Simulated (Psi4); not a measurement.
# Run report: CH4AlClO, polarizability calculation

- system: CH4AlClO
- method: PBE0/def2-TZVPD, RKS (Psi4 1.11)

The geometry comes from this level: PBE0-D4/def2-TZVP.

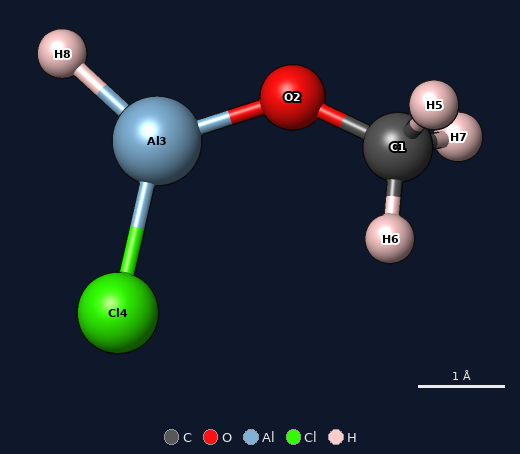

The structure (ball-and-stick view, seen at a tilt; atoms are numbered from 1 in the order of the input). Sticks mark near contacts. Bond lengths as drawn: Al–Cl 2.10 Å, Al–H 1.56 Å, Al–O 1.67 Å, C–H 1.09 to 1.10 Å and C–O 1.40 Å.

Input (job.py)
```python
import psi4

psi4.set_memory('1600 MB')
psi4.set_num_threads(1)
psi4.core.set_output_file('output.dat', False)

m = psi4.geometry("""
0 1
C      0.132200     1.250600     0.263000
O      0.645300     0.052000    -0.246000
Al     0.103400    -1.519700    -0.426600
Cl    -1.829000    -2.007800     0.224400
H      0.118400     2.012400    -0.522500
H     -0.886500     1.136200     0.650000
H      0.770200     1.612600     1.075000
H      1.038000    -2.593300    -1.072900
symmetry c1
""")

psi4.set_options({
    'basis': 'def2-TZVPD',
    'puream': True,
    'scf_type': 'df',
    'dft_radial_points': 35,
    'dft_spherical_points': 110,
})

energy_value = psi4.properties("pbe0", properties=['dipole_polarizabilities'], molecule=m)
print('E =', round(energy_value, 9))
```

Run as:
```bash
python job.py
```

Output
```
=> Loading Basis Set <=

    Name: DEF2-TZVPD
    Role: ORBITAL
    Keyword: BASIS

         ---------------------------------------------------------
                                   SCF
                              RKS Reference
                        1 Threads,   1525 MiB Core
         ---------------------------------------------------------

  ==> Geometry <==

    Molecular point group: c1
    Full point group: C1

    Geometry (in Angstrom), charge = 0, multiplicity = 1:

       Center              X                  Y                   Z               Mass
    ------------   -----------------  -----------------  -----------------  -----------------
         C            0.645221115826     2.242235164081     0.308877892942    12.000000000000
         O            1.158321115826     1.043635164081    -0.200122107058    15.994914619570
         AL           0.616421115826    -0.528064835919    -0.380722107058    26.981538530000
         CL          -1.315978884174    -1.016164835919     0.270277892942    34.968852682000
         H            0.631421115826     3.004035164081    -0.476622107058     1.007825032230
         H           -0.373478884174     2.127835164081     0.695877892942     1.007825032230
         H            1.283221115826     2.604235164081     1.120877892942     1.007825032230
         H            1.551021115826    -1.601664835919    -1.027022107058     1.007825032230

  Running in c1 symmetry.

  Rotational constants: A =      0.30895  B =      0.08236  C =      0.06583 [cm^-1]
  Rotational constants: A =   9262.11632  B =   2469.22418  C =   1973.56601 [MHz]
  Nuclear repulsion =  196.040773346777712

  Charge       = 0
  Multiplicity = 1
  Electrons    = 48
  Nalpha       = 24
  Nbeta        = 24

  ==> Algorithm <==

  SCF Algorithm Type is DF.
  DIIS enabled.
  MOM disabled.
  Fractional occupation disabled.
  Guess Type is SAD.
  Energy threshold   = 1.00e-06
  Density threshold  = 1.00e-06
  Integral threshold = 1.00e-12

  ==> Primary Basis <==

  Basis Set: DEF2-TZVPD
    Blend: DEF2-TZVPD
    Number of shells: 78
    Number of basis functions: 202
    Number of Cartesian functions: 226
    Spherical Harmonics?: true
    Max angular momentum: 3

  ==> DFT Potential <==

   => LibXC <=

    Version 7.1.2

   => Composite Functional: PBE0 <=

    PBE0 Hyb-GGA Exchange-Correlation Functional

    Deriv               =              1
    GGA                 =           TRUE
    Meta                =          FALSE

    Exchange Hybrid     =           TRUE
    MP2 Hybrid          =          FALSE

   => Exchange Functionals <=

    0.7500   Perdew, Burke & Ernzerhof

   => Exact (HF) Exchange <=

    0.2500               HF

   => Correlation Functionals <=

    1.0000   Perdew, Burke & Ernzerhof

   => LibXC Density Thresholds  <==

    XC_HYB_GGA_XC_PBEH:  1.00E-15

   => Molecular Quadrature <=

    Radial Scheme          =       TREUTLER
    Pruning Scheme         =           NONE
    Nuclear Scheme         =       TREUTLER

    Blocking Scheme        =         OCTREE
    BS radius alpha        =              1
    Pruning alpha          =              1
    Radial Points          =             35
    Spherical Points       =            110
    Total Points           =          30112
    Total Blocks           =            293
    Max Points             =            256
    Max Functions          =            199
    Weights Tolerance      =       1.00E-15

   => Loading Basis Set <=

    Name: (DEF2-TZVPD AUX)
    Role: JKFIT
    Keyword: DF_BASIS_SCF

  ==> Integral Setup <==

  DFHelper Memory: AOs need 0.152 GiB; user supplied 0.976 GiB.
  SCF_SUBTYPE=INCORE selected. In-core MEM_DF algorithm will be used.
  Using in-core AOs.

  ==> MemDFJK: Density-Fitted J/K Matrices <==

    J tasked:                   Yes
    K tasked:                   Yes
    wK tasked:                   No
    Memory [MiB]:               999
    Algorithm:                 Core
    Schwarz Cutoff:           1E-12
    Mask sparsity (%):       3.0291
    Fitting Condition:        1E-10

   => Auxiliary Basis Set <=

  Basis Set: (DEF2-TZVPD AUX)
    Blend: DEF2-UNIVERSAL-JKFIT
    Number of shells: 150
    Number of basis functions: 480
    Number of Cartesian functions: 572
    Spherical Harmonics?: true
    Max angular momentum: 4

  Cached 100.0% of DFT collocation blocks in 0.142 [GiB].

  Minimum eigenvalue in the overlap matrix is 3.2109926590E-05.
  Reciprocal condition number of the overlap matrix is 3.0412083285E-06.
    Using symmetric orthogonalization.

  ==> Pre-Iterations <==

  SCF Guess: Superposition of Atomic Densities via on-the-fly atomic UHF (no occupation information).

   -------------------------
    Irrep   Nso     Nmo
   -------------------------
     A        202     202
   -------------------------
    Total     202     202
   -------------------------

  ==> Iterations <==

                           Total Energy        Delta E     RMS |[F,P]|

   @DF-RKS iter SAD:  -817.46408423254229   -8.17464e+02   0.00000e+00
   @DF-RKS iter   1:  -817.87629125548563   -4.12207e-01   4.10956e-03 ADIIS/DIIS
   @DF-RKS iter   2:  -817.24999232877349    6.26299e-01   7.10614e-03 ADIIS/DIIS
   @DF-RKS iter   3:  -818.12420899012113   -8.74217e-01   1.27388e-03 ADIIS/DIIS
   @DF-RKS iter   4:  -818.14722048585634   -2.30115e-02   3.24248e-04 ADIIS/DIIS
   @DF-RKS iter   5:  -818.14887401968622   -1.65353e-03   9.92870e-05 DIIS
   @DF-RKS iter   6:  -818.14903793920553   -1.63920e-04   1.96130e-05 DIIS
   @DF-RKS iter   7:  -818.14904426514170   -6.32594e-06   4.44592e-06 DIIS
   @DF-RKS iter   8:  -818.14904465701466   -3.91873e-07   5.06093e-07 DIIS
  Energy and wave function converged.

  ==> Post-Iterations <==

   Electrons on quadrature grid:
      Ntotal   =   47.9991480544 ; deviation = -8.519e-04

    Orbital Energies [Eh]
    ---------------------

    Doubly Occupied:

       1A   -101.693217     2A    -56.172780     3A    -19.204614
       4A    -10.268538     5A     -9.519311     6A     -7.249382
       7A     -7.246928     8A     -7.246239     9A     -4.203326
      10A     -2.737315    11A     -2.732256    12A     -2.729239
      13A     -1.030906    14A     -0.832990    15A     -0.701132
      16A     -0.507464    17A     -0.465404    18A     -0.463996
      19A     -0.422269    20A     -0.361407    21A     -0.351008
      22A     -0.336823    23A     -0.317261    24A     -0.312165

    Virtual:

      25A     -0.029719    26A     -0.016316    27A      0.022837
      28A      0.024919    29A      0.033576    30A      0.055390
      31A      0.058578    32A      0.068310    33A      0.070931
      34A      0.081048    35A      0.084544    36A      0.095976
      37A      0.101843    38A      0.117683    39A      0.119218
      40A      0.130897    41A      0.144550    42A      0.156535
      43A      0.163481    44A      0.165138    45A      0.172071
      46A      0.184857    47A      0.200400    48A      0.205990
      49A      0.218279    50A      0.220483    51A      0.222431
      52A      0.234089    53A      0.246265    54A      0.249904
      55A      0.264730    56A      0.279375    57A      0.284626
      58A      0.295209    59A      0.297416    60A      0.303375
      61A      0.308091    62A      0.315061    63A      0.319303
      64A      0.325943    65A      0.349546    66A      0.352924
      67A      0.359089    68A      0.375805    69A      0.378378
      70A      0.386424    71A      0.395701    72A      0.408166
      73A      0.427418    74A      0.431502    75A      0.443029
      76A      0.454740    77A      0.507251    78A      0.513084
      79A      0.518163    80A      0.531256    81A      0.548430
      82A      0.575998    83A      0.595973    84A      0.596320
      85A      0.615099    86A      0.617245    87A      0.625913
      88A      0.646395    89A      0.647873    90A      0.660206
      91A      0.661312    92A      0.687694    93A      0.708019
      94A      0.718229    95A      0.735952    96A      0.753328
      97A      0.782656    98A      0.812454    99A      0.850186
     100A      0.860512   101A      0.870690   102A      0.888716
     103A      0.892916   104A      0.902007   105A      0.929143
     106A      0.954127   107A      0.972010   108A      1.002817
     109A      1.020358   110A      1.046915   111A      1.085797
     112A      1.087149   113A      1.113566   114A      1.129077
     115A      1.141236   116A      1.195021   117A      1.198081
     118A      1.229442   119A      1.298643   120A      1.331606
     121A      1.404229   122A      1.617946   123A      1.704172
     124A      1.726999   125A      1.772452   126A      1.794388
     127A      1.821141   128A      1.843977   129A      1.912100
     130A      1.922700   131A      1.968697   132A      1.972022
     133A      1.994593   134A      2.007816   135A      2.028275
     136A      2.047651   137A      2.071100   138A      2.082782
     139A      2.111955   140A      2.112559   141A      2.142474
     142A      2.155715   143A      2.194529   144A      2.208196
     145A      2.256928   146A      2.270294   147A      2.346477
     148A      2.369688   149A      2.413507   150A      2.424022
     151A      2.433528   152A      2.470448   153A      2.491074
     154A      2.506314   155A      2.540169   156A      2.586876
     157A      2.620029   158A      2.641962   159A      2.662825
     160A      2.697923   161A      2.751300   162A      2.846678
     163A      2.957352   164A      3.001169   165A      3.007801
     166A      3.163622   167A      3.261446   168A      3.288790
     169A      3.331802   170A      3.360388   171A      3.441944
     172A      3.545819   173A      3.587027   174A      3.632998
     175A      3.677738   176A      3.733166   177A      4.332930
     178A      4.340882   179A      4.489416   180A      4.661228
     181A      5.200275   182A      5.231181   183A      5.391904
     184A      5.408567   185A      5.831538   186A      5.882458
     187A      6.210255   188A      6.549177   189A      6.609027
     190A      6.821738   191A      7.017023   192A      7.314063
     193A      8.135099   194A      9.374045   195A      9.602706
     196A      9.805654   197A     10.846159   198A     10.957553
     199A     11.185495   200A     22.594234   201A     25.432155
     202A     44.165634

    Final Occupation by Irrep:
              A
    DOCC [    24 ]
    NA   [    24 ]
    NB   [    24 ]

  @DF-RKS Final Energy:  -818.14904465701466

   => Energetics <=

    Nuclear Repulsion Energy =            196.0407733467777120
    One-Electron Energy =               -1520.8564610382989031
    Two-Electron Energy =                 553.6479814573386875
    DFT Exchange-Correlation Energy =     -46.9813384228321667
    Empirical Dispersion Energy =           0.0000000000000000
    VV10 Nonlocal Energy =                  0.0000000000000000
    Total Energy =                       -818.1490446570146560

Computation Completed

Properties will be evaluated at   0.000000,   0.000000,   0.000000 [a0]

Properties computed using the PBE0 density matrix

 Multipole Moments:

 ------------------------------------------------------------------------------------
     Multipole            Electronic (a.u.)      Nuclear  (a.u.)        Total (a.u.)
 ------------------------------------------------------------------------------------

 L = 1.  Multiply by 2.5417464519 to convert [e a0] to [Debye]
 Dipole X            :         -3.3468875            3.5374040            0.1905164
 Dipole Y            :         -6.8311226            7.1758341            0.3447115
 Dipole Z            :         -0.3874187            0.3982387            0.0108201
 Magnitude           :                                                    0.3940046

 ------------------------------------------------------------------------------------

         ---------------------------------------------------------
                       CPSCF Linear Response Solver
         ---------------------------------------------------------

   ==> Requested Responses <==

    Dipole polarizabilities

   ==> Coupled-Perturbed RKS Solver <==

    Maxiter             =         100
    Convergence         =   1.000E-06
    Number of equations =           3
   -----------------------------------------------------
     Iter   Residual RMS      Max RMS  Remain  Time [s]
   -----------------------------------------------------
    Guess      2.539e+00    2.635e+00       3         1
        1      9.105e-01    1.064e+00       3         2
        2      3.290e-01    4.018e-01       3         3
        3      1.154e-01    1.325e-01       3         4
        4      2.873e-02    3.356e-02       3         5
        5      6.541e-03    6.755e-03       3         6
        6      1.483e-03    1.512e-03       3         6
        7      2.790e-04    3.214e-04       3         7
        8      5.716e-05    7.503e-05       3         8
        9      1.490e-05    1.665e-05       3         9
       10      3.814e-06    4.305e-06       3        10
       11      9.528e-07    1.218e-06       1        11
       12      6.463e-07    2.984e-07       0        11
   -----------------------------------------------------

    Solver has converged.

   ==> Response Properties <==

    => Dipole polarizabilities <=

              X          Y          Z
    ----- ---------- ---------- ----------
      X     57.43500    2.46395   -3.57136
      Y      2.46395   61.67976    2.73455
      Z     -3.57136    2.73455   49.08667

	total time  =         15 seconds =       0.25 minutes
```

Standard output
```
E = -818.149044657
```

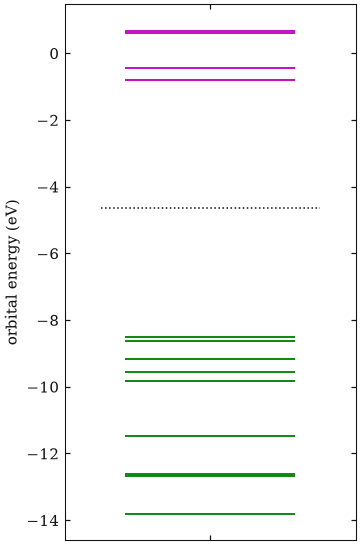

Orbital energies near the frontier; the dotted line parts filled from empty levels, and levels within 0.02 eV of each other stand side by side. Highest filled −8.49 eV, lowest empty −0.81 eV, 7.68 eV apart.

Results in brief

```tsv
quantity	value
outcome	converged
total energy	−818.149045 hartree
basis functions	202
HOMO	−8.49 eV
LUMO	−0.81 eV
dipole moment	1.00 D
hardware	1 thread of Intel Xeon (Sapphire Rapids), 16 GiB of memory available, shared host
wall time	17 s
peak memory	0.5 GiB
```
